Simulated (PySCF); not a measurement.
## NMR shielding calculation, with input and output: C$_{5}$H$_{14}$BNO$_{2}$

C$_{5}$H$_{14}$BNO$_{2}$, computed with GIAO PBE0/pcSseg-1 NMR shielding, non-relativistic, gas phase (PySCF 2.14.0).

The geometry comes from this level: GFN2-xTB, proton held. Figures and captions count atoms from 1; the log counts them from 0 in places.

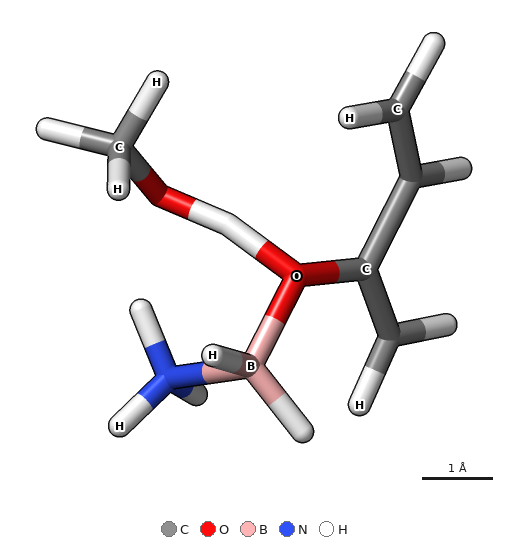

*The structure as given in the input (stick view, seen at a tilt).*

Input
```
{"job": {"kind": "nmr", "xc": "PBE0", "basis": "pcSseg-1", "pop": false, "iso": false}, "charge": 0, "multiplicity": 1, "parts": [{"atoms": "0-16", "charge": 0, "multiplicity": 1}, {"atoms": "17-22", "charge": 0, "multiplicity": 1}]}
C     -1.939550    -0.071090     1.732680
C     -1.240220    -0.788630     0.863380
C     -0.155960    -0.256280     0.036370
C      0.417400    -1.021350    -0.897820
O      0.198150     1.025580     0.333500
B      1.132590     1.832000    -0.517840
N      2.621010     1.385980    -0.000340
H     -1.745860     0.977240     1.882820
H     -2.736240    -0.504490     2.312030
H     -1.455890    -1.836650     0.711540
H      1.198110    -0.669220    -1.545100
H      0.059690    -2.017380    -1.077510
H      0.996690     2.971290    -0.210670
H      1.028130     1.613150    -1.678470
H      2.491650     1.374440     1.044830
H      2.849090     0.446110    -0.307990
H      3.351350     2.029500    -0.279410
C      1.051460     2.295240     3.118430
O      1.426000     1.204030     2.333380
H      0.920110     3.202750     2.516410
H      0.114000     2.095470     3.649780
H      1.834060     2.478710     3.859750
H      0.735630     1.112710     1.474820
```

The first line tells a small driver script what to run in PySCF; the rest is the geometry in Å.

Hardware: 1 CPU thread, shared host.

Run as:
```bash
OMP_NUM_THREADS=1 python <driver script> task.json out
```

The program's output
```
coarse grid: 18432 points
cycle   1  E = -428.2371293670  dE =  1.045e+00  |g| = 8.219e-01  |ddm| = 4.047e+00
cycle   2  E = -428.1294581382  dE =  1.077e-01  |g| = 1.139e+00  |ddm| = 1.875e+00
cycle   3  E = -428.3696756237  dE = -2.402e-01  |g| = 1.450e-01  |ddm| = 1.287e+00
cycle   4  E = -428.3736384358  dE = -3.963e-03  |g| = 4.706e-02  |ddm| = 1.446e-01
cycle   5  E = -428.3740616662  dE = -4.232e-04  |g| = 2.072e-02  |ddm| = 5.050e-02
cycle   6  E = -428.3741714095  dE = -1.097e-04  |g| = 5.539e-03  |ddm| = 2.135e-02
cycle   7  E = -428.3741782353  dE = -6.826e-06  |g| = 1.970e-03  |ddm| = 5.631e-03
final grid: 175864 points
cycle   8  E = -428.4430369647  dE = -8.308e-05  |g| = 1.454e-02  |ddm| = 4.141e-02
cycle   9  E = -428.4430023164  dE =  3.465e-05  |g| = 2.034e-02  |ddm| = 2.390e-02
cycle  10  E = -428.4430768873  dE = -7.457e-05  |g| = 1.838e-03  |ddm| = 1.501e-02
cycle  11  E = -428.4430776411  dE = -7.538e-07  |g| = 3.151e-04  |ddm| = 2.005e-03
cycle  12  E = -428.4430776554  dE = -1.426e-08  |g| = 1.905e-04  |ddm| = 3.738e-04
cycle  13  E = -428.4430776643  dE = -8.906e-09  |g| = 4.452e-05  |ddm| = 1.829e-04
cycle  14  E = -428.4430776647  dE = -4.383e-10  |g| = 2.120e-05  |ddm| = 5.278e-05
```

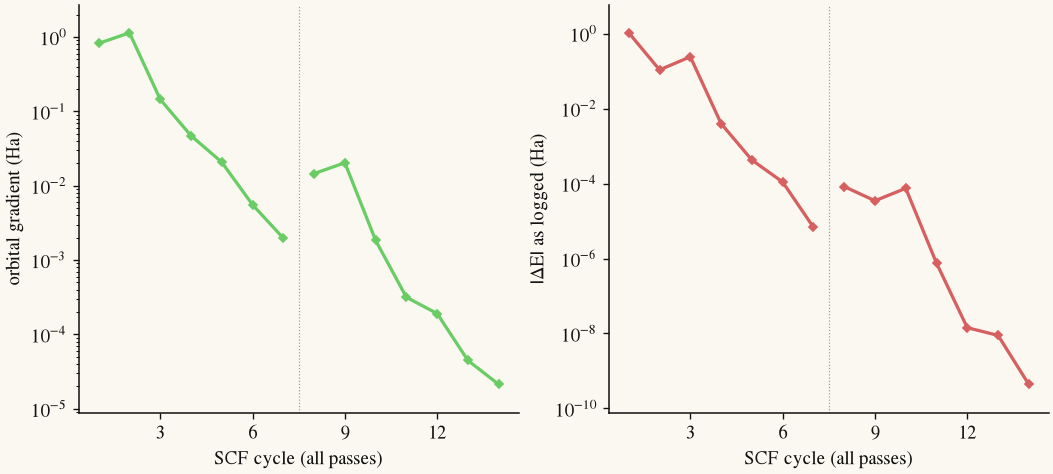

*Convergence of the self-consistent field: orbital gradient and size of the energy change against the SCF cycle. The dotted line marks the change from a coarse to the final integration grid.*

The first 7 cycles use a coarse grid, the final grid takes over at cycle 8, and the field converges after 14 cycles in all.

```
converged SCF energy = -428.4430776647

GIAO shielding tensors (ppm)
atom      isotropic    diamagn.    paramagn.     s11        s22        s33       span
  0 C       63.567     255.583    -192.016    -47.611     62.755    175.558    223.169
  1 C       44.131     256.481    -212.350    -68.424     60.831    139.985    208.410
  2 C       21.721     253.953    -232.233    -86.138     43.719    107.581    193.719
  3 C       89.671     259.399    -169.728      4.008    104.726    160.278    156.269
  4 O      209.242     406.870    -197.628    112.002    177.082    338.643    226.642
  5 B      110.765     192.247     -81.482    103.698    106.545    122.053     18.355
  6 N      223.395     322.037     -98.642    206.675    215.855    247.656     40.980
  7 H       25.633      34.113      -8.480     22.242     24.882     29.774      7.531
  8 H       26.124      29.048      -2.924     24.179     25.424     28.770      4.591
  9 H       25.327      32.514      -7.186     23.116     24.214     28.652      5.536
 10 H       27.196      34.535      -7.339     24.712     25.380     31.495      6.783
 11 H       27.234      33.238      -6.003     24.957     26.346     30.400      5.443
 12 H       28.603      32.750      -4.147     25.603     28.479     31.727      6.124
 13 H       28.426      32.787      -4.360     26.222     27.994     31.063      4.840
 14 H       21.422      30.786      -9.364      8.273     15.408     40.584     32.311
 15 H       28.991      33.747      -4.756     21.999     27.286     37.689     15.690
 16 H       29.961      28.278       1.683     24.145     24.963     40.774     16.629
 17 C      135.722     239.969    -104.247    109.146    114.456    183.563     74.417
 18 O      293.895     406.120    -112.225    193.425    318.212    370.048    176.623
 19 H       27.828      28.775      -0.948     23.361     26.345     33.777     10.416
 20 H       27.981      28.498      -0.516     23.245     26.281     34.417     11.172
 21 H       28.058      26.706       1.352     23.986     25.465     34.722     10.736
 22 H       16.646      28.258     -11.612     -0.701      3.132     47.506     48.207
```

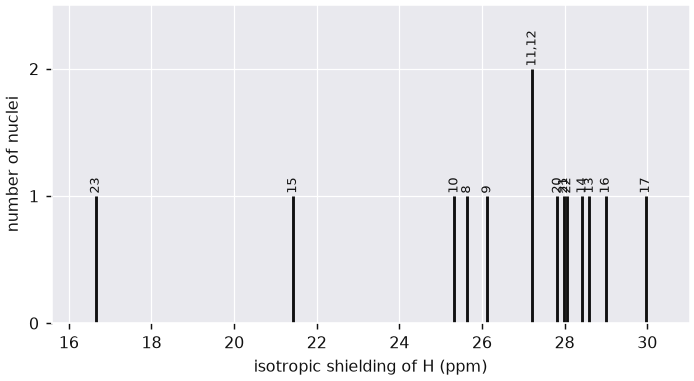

*Isotropic shieldings of the hydrogen nuclei in this fixed geometry, labelled by atom number; shielding grows to the right, so chemical shift grows to the left.*

The least shielded is H23 (16.6 ppm), the most shielded H17 (30.0 ppm).

Results in brief

```csv
quantity,value
outcome,converged
total energy,−428.443078 hartree
HOMO,−6.57 eV
LUMO,−0.73 eV
dipole moment,2.84 D
"isotropic shielding, C",21.7 to 135.7 ppm
"isotropic shielding, O",209.2 to 293.9 ppm
"isotropic shielding, B",110.8 ppm
"isotropic shielding, N",223.4 ppm
"isotropic shielding, H",16.6 to 30.0 ppm
wall time,67 s
peak memory,1.2 GiB
```

Hardware: one thread of Arm Neoverse N1. The machine was shared with other jobs.
